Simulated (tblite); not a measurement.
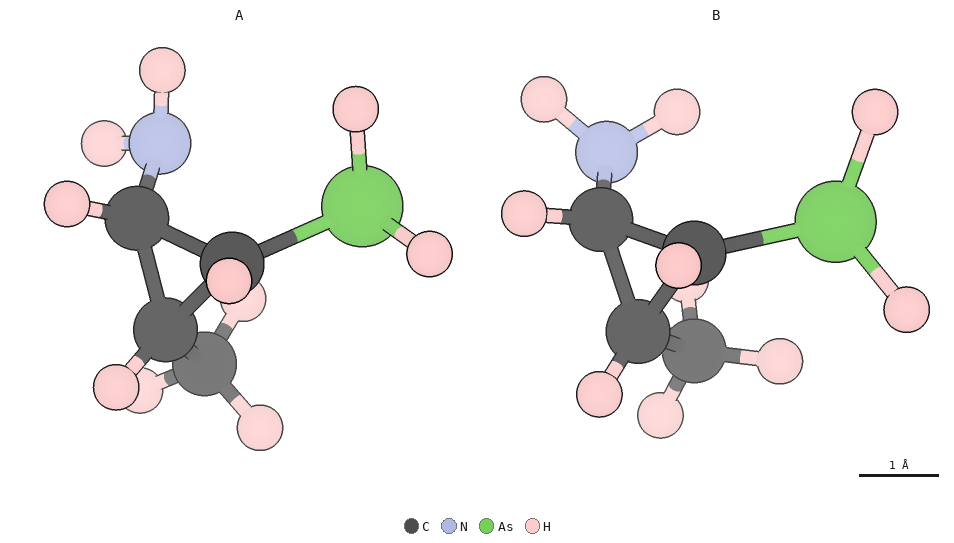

Two geometries of C₄H₁₀AsN, drawn at one scale. One is the start of a relaxation, the other its converged end. A ball-and-stick model, seen from a free direction.

Computed with tblite 0.8.0, GFN2-xTB geometry optimisation, gas phase. 

Which geometry has the lower energy?

Answer. Structure A is the relaxed one. Over 139 geometry steps the energy falls by 133.8 kJ/mol. An H atom moves most after the best rigid fit: 1.03 Å. By element the largest moves are H 1.03 Å, N 0.44 Å, As 0.27 Å, C 0.26 Å. Among the contacts that change: As–N 3.332 → 2.881 Å, As–C 2.939 → 3.247 Å, As–H 1.578 → 1.510 Å, C–H 1.129 → 1.086 Å. Bond angles that change, for instance: H–As–H 109.5° → 88.2°, C–As–H 113.1° → 93.4°, C–As–H 105.7° → 94.0°. Groups turn about C–N by about 75°, C–C by about 30°.

Time and hardware: the GFN2-xTB geometry optimisation behind this (16 atoms in its input) took 1.3 s of wall time on one thread of Arm Neoverse N1, with a peak memory of 0.18 GiB. The host was shared with other jobs, which can slow a run.
